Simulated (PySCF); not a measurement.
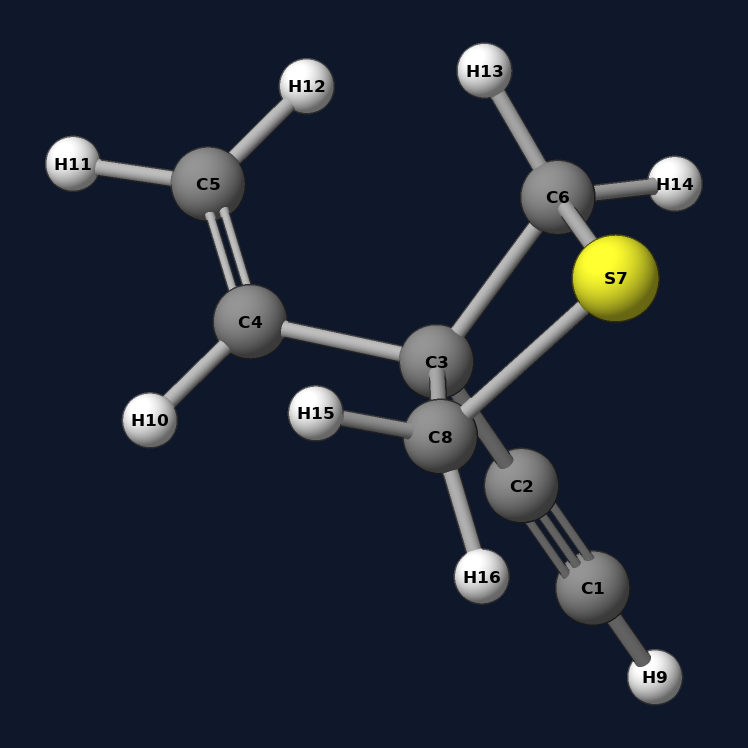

The questions are on isotropic NMR shieldings of the H atoms. Computed geometry: GFN2-xTB optimisation. No frequency run is at hand to confirm it as a minimum. Method: GIAO PBE0/pcSseg-1 NMR shielding, non-relativistic, gas phase (PySCF 2.14.0).

List the isotropic NMR shieldings of the H atoms.

```tsv
atom	σ (ppm)
H9	29.64
H10	25.57
H11	26.21
H12	26.36
H13	27.88
H14	28.18
H15	28.14
H16	28.41
```

Cost: the PBE0/pcSseg-1 NMR shielding run behind this (16 atoms in its input) took 83 s (wall time) on one thread (processor not recorded).
